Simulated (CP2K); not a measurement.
# Core excitations of tetrahydrothiophene, part 2 of 2

Where do the core excitations of tetrahydrothiophene lie (S L₂,₃ edge), and which settings decide that?

CP2K 2026.2; core excitations of tetrahydrothiophene by linear-response TDDFT with core-valence separation.

So far. Step 2 (Geometry): The optimisation converged. Bond lengths (Å): C1–C2 1.532, C1–C5 1.531, C2–C3 1.532, C3–S4 1.841, S4–C5 1.841, C–H 1.097 to 1.100. Step 4 (GW2X correction, S L₂,₃ edge): The lowest line over the strength cut lies at 166.47 eV, against 163.31 eV (PBEh(45%), aug-cc-pVDZ).

## 5. Another functional, S L₂,₃ edge

Level of this step: core excitations by linear-response TDDFT with core-valence separation, all-electron GAPW, BHandHLYP, spin-orbit coupling (CP2K).

Changed: functional from PBEh(45%) to BHandHLYP.

run.inp reads:

```
&GLOBAL
  PROJECT mol
  RUN_TYPE ENERGY
  PRINT_LEVEL LOW
  PREFERRED_DIAG_LIBRARY SCALAPACK
&END GLOBAL
&FORCE_EVAL
  &DFT
    BASIS_SET_FILE_NAME EMSL_BASIS_SETS
    POTENTIAL_FILE_NAME POTENTIAL
    AUTO_BASIS RI_XAS MEDIUM
    CHARGE 0
    &MGRID
      CUTOFF 300
      REL_CUTOFF 50
      NGRIDS 5
    &END MGRID
    &QS
      METHOD GAPW
    &END QS
    &POISSON
      PERIODIC NONE
      PSOLVER WAVELET
    &END POISSON
    &SCF
      SCF_GUESS ATOMIC
      EPS_SCF 1.0E-07
      MAX_SCF 60
    &END SCF
    &RELATIVISTIC
      METHOD ZORA
      ZORA_TYPE MP
      TRANSFORMATION ATOM
    &END RELATIVISTIC
    &XC
      &XC_FUNCTIONAL
        &HYB_GGA_XC_BHANDHLYP
        &END HYB_GGA_XC_BHANDHLYP
      &END XC_FUNCTIONAL
      &HF
        FRACTION 0.5
        &MEMORY
          MAX_MEMORY 6000
        &END MEMORY
      &END HF
    &END XC
    &XAS_TDP
      &DONOR_STATES
        DEFINE_EXCITED BY_INDEX
        ATOM_LIST 4
        STATE_TYPES 2p
        N_SEARCH 9
        LOCALIZE
      &END DONOR_STATES
      TAMM_DANCOFF T
      N_EXCITED 16
      EXCITATIONS RCS_SINGLET
      EXCITATIONS RCS_TRIPLET
      SOC
      GRID S 150 200
      &KERNEL
        RI_REGION 3
        &XC_FUNCTIONAL
          &HYB_GGA_XC_BHANDHLYP
          &END HYB_GGA_XC_BHANDHLYP
        &END XC_FUNCTIONAL
        &EXACT_EXCHANGE
          FRACTION 0.5
        &END EXACT_EXCHANGE
      &END KERNEL
    &END XAS_TDP
    &LOCALIZE
    &END LOCALIZE
  &END DFT
  &SUBSYS
    &CELL
      ABC 13 13 13
      PERIODIC NONE
    &END CELL
    &TOPOLOGY
      &CENTER_COORDINATES
      &END CENTER_COORDINATES
    &END TOPOLOGY
    &COORD
      C     0.554681   -0.854091   -0.245245
      C    -0.866953   -0.540535    0.231250
      C    -1.160856    0.897967   -0.205952
      S     0.410240    1.831252    0.018336
      C     1.431716    0.312820    0.217718
      H     0.925171   -1.811363    0.149647
      H     0.570918   -0.918444   -1.343627
      H    -1.608836   -1.240654   -0.179769
      H    -0.913519   -0.612167    1.328371
      H    -1.458883    0.940474   -1.262673
      H    -1.945033    1.372726    0.396006
      H     1.714871    0.203544    1.273855
      H     2.346483    0.418470   -0.377916
    &END COORD
    &KIND C
      BASIS_SET aug-cc-pVDZ
      POTENTIAL ALL
    &END KIND
    &KIND S
      BASIS_SET aug-cc-pVDZ
      POTENTIAL ALL
    &END KIND
    &KIND H
      BASIS_SET aug-cc-pVDZ
      POTENTIAL ALL
    &END KIND
  &END SUBSYS
&END FORCE_EVAL
```

The run is started by

```sh
$ OMP_NUM_THREADS=2 cp2k.psmp -i run.inp -o run.out
```

Numbers of over 12 decimals in the logs are rounded to 6 here.

Output:

```text
 [... SCF ...]
 Total energy:                                              -556.963917
 [...]
  # Start of calculations for donor state of type 2p for atom   4 of kind S
    The following localized MO(s) have been associated with the donor state(s)
    based on the overlap with the components of a minimal STO basis:
                                             Spin   MO index     overlap(sum)
                                                1          7          1.33661
[...]
1         9      1.000
    Calculations done:
    First singlet XAS excitation energy (eV):                164.790643
    First triplet XAS excitation energy (eV):                164.619554
    First SOC XAS excitation energy (eV):                    164.257623
  !===========================================================================!
  !     End of TDDFPT driven X-rays absorption spectroscopy calculations      !
  !===========================================================================!
 ENERGY| Total FORCE_EVAL ( QS ) energy [hartree]           -556.963917
```

It took 2.7 min on 2 threads of Arm Neoverse V2, shared host; peak memory 2 GiB; 4.8 min of CPU time.

The lowest line over the strength cut lies at 164.43 eV, against 163.31 eV (PBEh(45%), aug-cc-pVDZ).

## 6. Another basis, S L₂,₃ edge

Changed: basis from aug-cc-pVDZ to 6-31G*.

run.inp reads:

```
&GLOBAL
  PROJECT mol
  RUN_TYPE ENERGY
  PRINT_LEVEL LOW
  PREFERRED_DIAG_LIBRARY SCALAPACK
&END GLOBAL
&FORCE_EVAL
  &DFT
    BASIS_SET_FILE_NAME EMSL_BASIS_SETS
    POTENTIAL_FILE_NAME POTENTIAL
    AUTO_BASIS RI_XAS MEDIUM
    CHARGE 0
    &MGRID
      CUTOFF 300
      REL_CUTOFF 50
      NGRIDS 5
    &END MGRID
    &QS
      METHOD GAPW
    &END QS
    &POISSON
      PERIODIC NONE
      PSOLVER WAVELET
    &END POISSON
    &SCF
      SCF_GUESS ATOMIC
      EPS_SCF 1.0E-07
      MAX_SCF 60
    &END SCF
    &RELATIVISTIC
      METHOD ZORA
      ZORA_TYPE MP
      TRANSFORMATION ATOM
    &END RELATIVISTIC
    &XC
      &XC_FUNCTIONAL
        &HYB_GGA_XC_PBEH
          _BETA 0.45
        &END HYB_GGA_XC_PBEH
      &END XC_FUNCTIONAL
      &HF
        FRACTION 0.45
        &MEMORY
          MAX_MEMORY 6000
        &END MEMORY
      &END HF
    &END XC
    &XAS_TDP
      &DONOR_STATES
        DEFINE_EXCITED BY_INDEX
        ATOM_LIST 4
        STATE_TYPES 2p
        N_SEARCH 9
        LOCALIZE
      &END DONOR_STATES
      TAMM_DANCOFF T
      N_EXCITED 16
      EXCITATIONS RCS_SINGLET
      EXCITATIONS RCS_TRIPLET
      SOC
      GRID S 150 200
      &KERNEL
        RI_REGION 3
        &XC_FUNCTIONAL
          &HYB_GGA_XC_PBEH
            _BETA 0.45
          &END HYB_GGA_XC_PBEH
        &END XC_FUNCTIONAL
        &EXACT_EXCHANGE
          FRACTION 0.45
        &END EXACT_EXCHANGE
      &END KERNEL
    &END XAS_TDP
    &LOCALIZE
    &END LOCALIZE
  &END DFT
  &SUBSYS
    &CELL
      ABC 13 13 13
      PERIODIC NONE
    &END CELL
    &TOPOLOGY
      &CENTER_COORDINATES
      &END CENTER_COORDINATES
    &END TOPOLOGY
    &COORD
      C     0.554681   -0.854091   -0.245245
      C    -0.866953   -0.540535    0.231250
      C    -1.160856    0.897967   -0.205952
      S     0.410240    1.831252    0.018336
      C     1.431716    0.312820    0.217718
      H     0.925171   -1.811363    0.149647
      H     0.570918   -0.918444   -1.343627
      H    -1.608836   -1.240654   -0.179769
      H    -0.913519   -0.612167    1.328371
      H    -1.458883    0.940474   -1.262673
      H    -1.945033    1.372726    0.396006
      H     1.714871    0.203544    1.273855
      H     2.346483    0.418470   -0.377916
    &END COORD
    &KIND C
      BASIS_SET 6-31G*
      POTENTIAL ALL
    &END KIND
    &KIND S
      BASIS_SET 6-31G*
      POTENTIAL ALL
    &END KIND
    &KIND H
      BASIS_SET 6-31G*
      POTENTIAL ALL
    &END KIND
  &END SUBSYS
&END FORCE_EVAL
```

Output:

```text
 [... SCF ...]
 Total energy:                                              -556.763564
 [...]
  # Start of calculations for donor state of type 2p for atom   4 of kind S
    The following localized MO(s) have been associated with the donor state(s)
    based on the overlap with the components of a minimal STO basis:
                                             Spin   MO index     overlap(sum)
                                                1          7          1.33429
[...]
1         9      1.000
    Calculations done:
    First singlet XAS excitation energy (eV):                163.228066
    First triplet XAS excitation energy (eV):                163.040827
    First SOC XAS excitation energy (eV):                    162.677538
  !===========================================================================!
  !     End of TDDFPT driven X-rays absorption spectroscopy calculations      !
  !===========================================================================!
 ENERGY| Total FORCE_EVAL ( QS ) energy [hartree]           -556.763564
```

It took 31 s on 2 threads; peak memory 1.2 GiB.

The lowest line over the strength cut lies at 162.87 eV, against 163.31 eV (PBEh(45%), aug-cc-pVDZ).

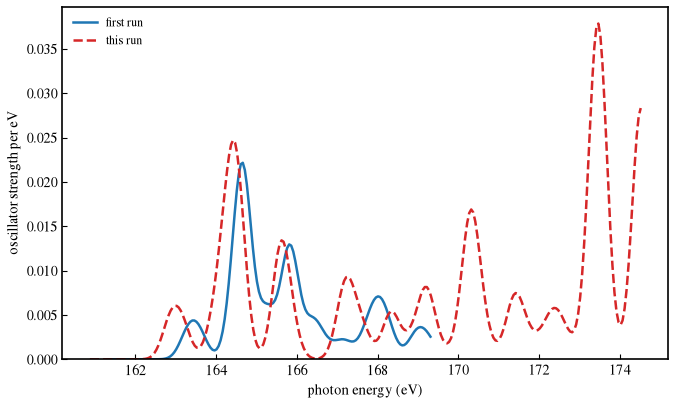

This run beside the first.

## 7. The S L₂,₃ edge level by level

```csv
level,exact exchange (%),S4 (eV)
PBEh(45%),45,163.5
BHandHLYP,50,164.6
PBEh(45%) + GW2X,45,166.6
```

First maxima of the broadened partial spectra.

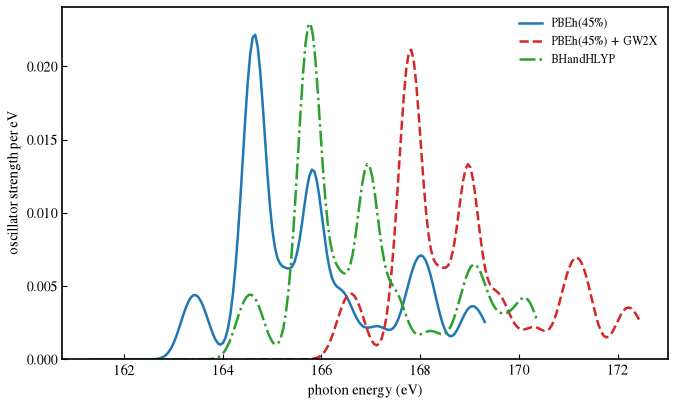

The spectrum at each level.

## 8. Summary of results

```
S L₂,₃ edge, leading lines, PBEh(45%) + GW2X : S4 167.80 eV
```

What this shows: Lines are vertical, at one geometry, with no vibrational structure. GW2X ionisation energies and lines can be off by 1 to 2 eV either way, and a good line position may hide errors that cancel. Rydberg lines, and the discretised continuum above threshold, depend on the basis and the box.

[Banner, clock and machine lines of the logs are left out without a mark of their own.]

[Logs are printed without paths, hosts, clocks, repeated set-up lines and the standing remarks that a program may print on its own settings, such as how far it seeks lower states.]

[Hosts, paths, dates, database ids (printed as entryN), source tags and the programs' standing remarks are cut or masked in the printed files.]
